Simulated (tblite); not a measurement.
# Geometry relaxation of C5H13FSi2 (part 1 of 2)

The run: geometry relaxation of C5H13FSi2. Method and program: GFN2-xTB geometry optimisation, gas phase (tblite 0.8.0).

It belongs to a series of runs on one base structure; here: C-C bond made double.

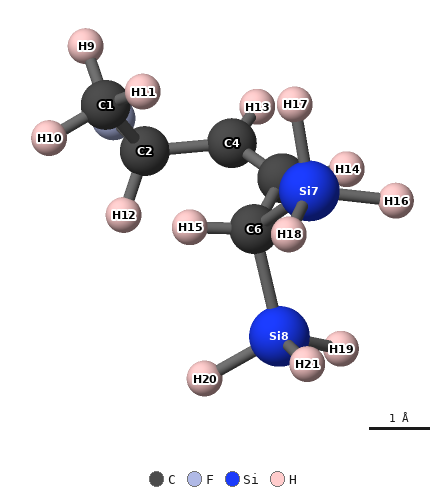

*The structure as given in the input (ball-and-stick view, seen at a tilt; atoms are numbered from 1 in the order of the input).*

Input
```
{"job": {"kind": "relax", "xc": "GFN2-xTB", "basis": "xTB"}, "charge": 0, "multiplicity": 1}
C      2.313900    -0.607700     0.822400
C      1.983500     0.630300     0.035900
F      3.227200     1.127900    -0.389500
C      1.189600     0.428900    -1.185000
C     -0.114300     0.150300    -1.163100
C     -0.876500     0.035700     0.103400
Si    -1.824500    -1.578000    -0.057400
Si    -2.101900     1.419900     0.342800
H      3.324500    -0.967200     0.482300
H      2.459100    -0.272300     1.890900
H      1.622100    -1.450000     0.720000
H      1.586200     1.453900     0.698900
H      1.672100     0.491600    -2.154600
H     -0.638800     0.011200    -2.121600
H     -0.260000     0.026300     1.009100
H     -2.739300    -1.498000    -1.213000
H     -0.881300    -2.683000    -0.339200
H     -2.644900    -1.870700     1.123600
H     -2.380100     2.141000    -0.895200
H     -1.587300     2.271000     1.422500
H     -3.338000     0.755900     0.866300
```

The first line tells a small driver script what to run in tblite; the rest is the geometry in Å.

Run as:
```bash
OMP_NUM_THREADS=1 python <driver script> task.json out
```

Output
```
step      E/eV     max force
  0    -693.29518    1.932
  1    -693.44267    0.958
  2    -693.49795    0.811
  3    -693.54208    0.577
  4    -693.59300    0.431
  5    -693.60908    0.323
  6    -693.62423    0.231
  7    -693.63380    0.225
  8    -693.64373    0.223
  9    -693.65181    0.178
 10    -693.65838    0.183
 11    -693.66288    0.139
 12    -693.66625    0.126
 13    -693.66892    0.118
 14    -693.67124    0.120
 15    -693.67375    0.125
 16    -693.67680    0.153
 17    -693.67980    0.130
 18    -693.68206    0.101
 19    -693.68382    0.118
 20    -693.68586    0.134
 21    -693.68867    0.145
 22    -693.69194    0.143
 23    -693.69495    0.127
 24    -693.69750    0.136
 25    -693.70001    0.119
 26    -693.70270    0.114
 27    -693.70532    0.091
 28    -693.70777    0.105
 29    -693.71045    0.119
 30    -693.71370    0.144
 31    -693.71726    0.164
 32    -693.72052    0.176
 33    -693.72337    0.158
 34    -693.72642    0.169
 35    -693.73028    0.161
 36    -693.73472    0.150
 37    -693.73906    0.158
 38    -693.74307    0.146
 39    -693.74660    0.151
 40    -693.74788    0.297
 41    -693.75294    0.130
 42    -693.75599    0.090
 43    -693.75942    0.106
 44    -693.76182    0.117
 45    -693.76484    0.120
 46    -693.76742    0.136
 47    -693.76943    0.102
 48    -693.77082    0.100
 49    -693.77211    0.094
 50    -693.77335    0.078
 51    -693.77441    0.083
 52    -693.77571    0.090
 53    -693.77720    0.082
 54    -693.77854    0.094
 55    -693.77973    0.086
 56    -693.78105    0.096
 57    -693.78278    0.097
 58    -693.78465    0.090
 59    -693.78621    0.116
 60    -693.78739    0.109
 61    -693.78854    0.088
 62    -693.79001    0.117
 63    -693.79177    0.116
 64    -693.79336    0.098
 65    -693.79450    0.082
 66    -693.79531    0.071
 67    -693.79600    0.079
 68    -693.79682    0.057
 69    -693.79780    0.054
 70    -693.79830    0.049
 71    -693.79904    0.061
 72    -693.79974    0.051
 73    -693.80040    0.051
 74    -693.80096    0.054
 75    -693.80154    0.057
 76    -693.80218    0.058
 77    -693.80277    0.042
 78    -693.80322    0.045
 79    -693.80360    0.041
 80    -693.80400    0.043
 81    -693.80447    0.045
 82    -693.80495    0.043
 83    -693.80537    0.042
 84    -693.80573    0.040
 85    -693.80608    0.044
 86    -693.80642    0.045
 87    -693.80675    0.041
 88    -693.80701    0.036
 89    -693.80724    0.038
 90    -693.80750    0.036
 91    -693.80782    0.050
 92    -693.80811    0.046
 93    -693.80835    0.031
 94    -693.80853    0.030
 95    -693.80871    0.029
 96    -693.80893    0.044
 97    -693.80924    0.046
 98    -693.80958    0.036
 99    -693.80985    0.037
100    -693.81009    0.039
101    -693.81030    0.034
102    -693.81051    0.030
103    -693.81070    0.032
104    -693.81086    0.026
105    -693.81099    0.037
106    -693.81111    0.035
107    -693.81129    0.030
108    -693.81148    0.031
109    -693.81163    0.026
110    -693.81173    0.024
111    -693.81182    0.029
112    -693.81192    0.025
113    -693.81207    0.029
114    -693.81223    0.028
115    -693.81237    0.028
116    -693.81251    0.026
117    -693.81266    0.026
118    -693.81281    0.028
119    -693.81293    0.025
120    -693.81301    0.019
121    -693.81308    0.016
122    -693.81316    0.026
123    -693.81327    0.028
124    -693.81336    0.018
125    -693.81342    0.011
126    -693.81345    0.011
127    -693.81347    0.014
128    -693.81350    0.013
129    -693.81354    0.010
130    -693.81357    0.009
```

Trajectory as extended XYZ (Å, eV, eV/Å), 11 of the 131 frames kept, from step=0 to step=130
```
21
Properties=species:S:1:pos:R:3:forces:R:3 step=0 energy=-693.29518
C     2.3139   -0.6077    0.8224    1.3400  -0.5160   1.2930
C     1.9835    0.6303    0.0359    0.8770   1.1670  -0.0220
F     3.2272    1.1279   -0.3895   -0.0660   0.2920   0.1240
C     1.1896    0.4289   -1.1850   -1.2040  -0.3490  -0.9470
C    -0.1143    0.1503   -1.1631    0.6170   0.3050  -0.0300
C    -0.8765    0.0357    0.1034    0.0360  -0.4840  -0.2030
Si   -1.8245   -1.5780   -0.0574   -0.3880  -1.0390  -0.2060
Si   -2.1019    1.4199    0.3428   -1.0620   0.4700   0.5120
H     3.3245   -0.9672    0.4823   -0.9350   0.2180   0.2210
H     2.4591   -0.2723    1.8909   -0.3030  -0.8360  -0.8990
H     1.6221   -1.4500    0.7200    0.0450   0.5080   0.1570
H     1.5862    1.4539    0.6989    0.0830  -0.6080  -0.5670
H     1.6721    0.4916   -2.1546    0.2870   0.0630   0.3370
H    -0.6388    0.0112   -2.1216    0.1330   0.1000   0.7160
H    -0.2600    0.0263    1.0091    0.1790  -0.1190  -0.4630
H    -2.7393   -1.4980   -1.2130    0.1250   0.0240   0.1310
H    -0.8813   -2.6830   -0.3392   -0.1270   0.1690   0.1380
H    -2.6449   -1.8707    1.1236    0.1630   0.0110  -0.0200
H    -2.3801    2.1410   -0.8952    0.0140   0.0250   0.0530
H    -1.5873    2.2710    1.4225   -0.0450   0.1410  -0.1470
H    -3.3380    0.7559    0.8663    0.2330   0.4590  -0.1760
21
Properties=species:S:1:pos:R:3:forces:R:3 step=13 energy=-693.66892
C     2.3817   -0.5987    0.8360    0.0210  -0.0540   0.0230
C     2.0582    0.6590    0.0237    0.0310   0.0510  -0.0020
F     3.2504    1.2341   -0.3883    0.0370   0.0080  -0.0060
C     1.2048    0.4098   -1.1883   -0.0140   0.0510   0.0040
C    -0.1004    0.1724   -1.1455   -0.0350   0.0210   0.0240
C    -0.9261   -0.0092    0.0799    0.0050   0.0420  -0.0320
Si   -1.8533   -1.6686   -0.0817    0.0080   0.0220   0.0070
Si   -2.1543    1.4349    0.3770    0.0410   0.0110  -0.0360
H     3.3204   -1.0294    0.4957   -0.0050   0.0460  -0.1090
H     2.4828   -0.3741    1.8955   -0.0060   0.0270  -0.0210
H     1.5988   -1.3362    0.6970   -0.0310  -0.0720   0.0470
H     1.5842    1.4259    0.6541   -0.0120  -0.0380   0.0500
H     1.7254    0.4900   -2.1331   -0.0260  -0.0020   0.0600
H    -0.6374    0.0657   -2.0819    0.0440   0.0050   0.0570
H    -0.2709   -0.0576    0.9526   -0.0560   0.0140  -0.0200
H    -2.7585   -1.5573   -1.2215   -0.0520  -0.0670  -0.0570
H    -0.8896   -2.7435   -0.3027    0.0500  -0.0770  -0.0170
H    -2.6053   -1.9204    1.1427   -0.0300  -0.0330   0.0650
H    -2.3930    2.1651   -0.8632   -0.0020   0.0060  -0.0720
H    -1.6040    2.3532    1.3745    0.0470   0.0160   0.0080
H    -3.4230    0.9018    0.8768   -0.0160   0.0240   0.0270
21
Properties=species:S:1:pos:R:3:forces:R:3 step=26 energy=-693.70270
C     2.4075   -0.6190    0.8146   -0.0120  -0.0050  -0.0390
C     2.0472    0.6740    0.0724    0.0010  -0.0570   0.0770
F     3.2358    1.2690   -0.3315   -0.0790   0.0180  -0.0410
C     1.1794    0.4556   -1.1374    0.0780   0.0190   0.0750
C    -0.1206    0.1858   -1.1245    0.0980   0.0590   0.0010
C    -0.9870   -0.0164    0.0647    0.0070  -0.0610   0.0370
Si   -1.8643   -1.7072   -0.0881   -0.0520  -0.1000  -0.0010
Si   -2.1560    1.4780    0.3295   -0.0340   0.0340  -0.0030
H     3.3010   -1.0387    0.3590   -0.0060  -0.0390  -0.0350
H     2.6154   -0.4301    1.8658    0.0020   0.0210  -0.0450
H     1.6029   -1.3439    0.7296   -0.0080   0.0150   0.0340
H     1.5918    1.4075    0.7525   -0.0820  -0.0390   0.0150
H     1.7130    0.5508   -2.0713   -0.0270   0.0170  -0.0450
H    -0.6299    0.0895   -2.0745    0.0130  -0.0100  -0.0370
H    -0.3668   -0.0603    0.9612    0.0780  -0.0240   0.0440
H    -2.7883   -1.7243   -1.2252    0.0220   0.0620   0.0310
H    -0.8746   -2.7729   -0.2980    0.0130   0.0750   0.0220
H    -2.5850   -1.9735    1.1588   -0.0010   0.0230  -0.0220
H    -2.3874    2.1597   -0.9432   -0.0180  -0.0150   0.0060
H    -1.5158    2.3964    1.2779    0.0030   0.0160  -0.0590
H    -3.4274    1.0367    0.9072    0.0060  -0.0070  -0.0150
21
Properties=species:S:1:pos:R:3:forces:R:3 step=39 energy=-693.74660
C     2.4547   -0.6737    0.7503    0.0780   0.0060   0.0180
C     1.9968    0.6632    0.1716   -0.0760   0.0530  -0.0030
F     3.1170    1.4236   -0.1391   -0.0390  -0.0920   0.0140
C     1.1581    0.5121   -1.0647   -0.0160  -0.0310  -0.0610
C    -0.1280    0.1843   -1.0910   -0.0510   0.0800   0.0520
C    -1.0181   -0.0441    0.0823    0.0480   0.0440  -0.0320
Si   -1.8746   -1.7418   -0.0649    0.0390   0.0870  -0.0140
Si   -2.1344    1.5101    0.2401    0.0200  -0.0920  -0.0070
H     3.1787   -1.1320    0.0777   -0.0510   0.0080   0.0500
H     2.9189   -0.5116    1.7235    0.0260  -0.0790  -0.0990
H     1.6015   -1.3395    0.8636    0.0660   0.0450  -0.0060
H     1.4720    1.2416    0.9434   -0.0820   0.0440  -0.0050
H     1.6884    0.6931   -1.9889    0.0490  -0.0480   0.0240
H    -0.6259    0.1148   -2.0546    0.1000  -0.0040   0.1130
H    -0.4186   -0.1007    0.9970   -0.0010   0.0960  -0.0600
H    -2.7950   -1.7843   -1.1947   -0.0270   0.0170  -0.0920
H    -0.7971   -2.7163   -0.2505   -0.0300  -0.0970  -0.0040
H    -2.6058   -2.0196    1.1677   -0.0160  -0.0120   0.0630
H    -2.4384    2.0490   -1.0854   -0.0180  -0.0370  -0.0090
H    -1.3749    2.5126    0.9922   -0.0450   0.0090   0.0060
H    -3.3840    1.1760    0.9239    0.0240   0.0020   0.0500
21
Properties=species:S:1:pos:R:3:forces:R:3 step=52 energy=-693.77571
C     2.4736   -0.6864    0.7265    0.0310  -0.0110  -0.0020
C     1.9708    0.6602    0.2129    0.0270  -0.0020   0.0340
F     3.0654    1.4751   -0.0384   -0.0010  -0.0370  -0.0030
C     1.1743    0.5085   -1.0467    0.0210   0.0470   0.0150
C    -0.1141    0.2012   -1.0839    0.0220   0.0050  -0.0030
C    -1.0008   -0.0243    0.0853   -0.0630   0.0260   0.0260
Si   -1.8639   -1.7162   -0.0635   -0.0390  -0.0630  -0.0110
Si   -2.1517    1.4997    0.2213   -0.0280   0.0810  -0.0070
H     3.0948   -1.1490   -0.0371    0.0210  -0.0190   0.0240
H     3.0616   -0.5554    1.6323    0.0140   0.0140  -0.0170
H     1.6300   -1.3392    0.9365    0.0170   0.0260  -0.0060
H     1.3950    1.1873    0.9858    0.0240   0.0000   0.0290
H     1.7362    0.6635   -1.9546    0.0300  -0.0130  -0.0340
H    -0.5959    0.1209   -2.0484   -0.0250  -0.0210  -0.0370
H    -0.4065   -0.0466    1.0008    0.0090  -0.0240   0.0070
H    -2.7617   -1.7232   -1.2180   -0.0070   0.0090  -0.0070
H    -0.8451   -2.7573   -0.2390    0.0090   0.0190  -0.0060
H    -2.6087   -1.9966    1.1654   -0.0080   0.0420  -0.0080
H    -2.5070    1.9423   -1.1301   -0.0470  -0.0280   0.0710
H    -1.4020    2.5691    0.8947   -0.0490  -0.0420  -0.0460
H    -3.3534    1.1830    0.9976    0.0420  -0.0080  -0.0180
21
Properties=species:S:1:pos:R:3:forces:R:3 step=65 energy=-693.79450
C     2.5388   -0.7046    0.7167    0.0260  -0.0080   0.0240
C     2.0020    0.6470    0.2548   -0.0140  -0.0330  -0.0230
F     3.0801    1.4868    0.0100   -0.0330  -0.0170  -0.0060
C     1.2019    0.5022   -1.0043   -0.0230   0.0710  -0.0350
C    -0.0914    0.2156   -1.0708   -0.0170   0.0130  -0.0090
C    -1.0177    0.0045    0.0693    0.0240  -0.0130  -0.0050
Si   -1.8961   -1.6802   -0.0994    0.0070   0.0090   0.0240
Si   -2.2133    1.4942    0.2013    0.0110  -0.0300   0.0070
H     3.0801   -1.1850   -0.0956   -0.0010   0.0210   0.0010
H     3.2169   -0.5682    1.5550   -0.0030  -0.0220   0.0500
H     1.7095   -1.3419    1.0120    0.0280   0.0010   0.0180
H     1.4302    1.1388    1.0550    0.0350  -0.0200  -0.0320
H     1.7825    0.6314   -1.9057    0.0130  -0.0100  -0.0250
H    -0.5467    0.1163   -2.0485    0.0150   0.0470  -0.0060
H    -0.4430   -0.0254    0.9984   -0.0290   0.0070   0.0240
H    -2.7760   -1.6931   -1.2674   -0.0030   0.0160   0.0020
H    -0.8895   -2.7342   -0.2433    0.0270  -0.0180  -0.0080
H    -2.6519   -1.8976    1.1324   -0.0590  -0.0390   0.0090
H    -2.7408    1.8314   -1.1195   -0.0010  -0.0130  -0.0140
H    -1.4706    2.6304    0.7481    0.0060   0.0310  -0.0210
H    -3.3140    1.1484    1.1012   -0.0080   0.0050   0.0240
```

Cost: the GFN2-xTB geometry optimisation behind this (21 atoms in its input) needed 3.2 s on one thread of Intel Xeon at 2.5 GHz, with a peak memory of 0.18 GiB. The host was shared, so the time is rough.
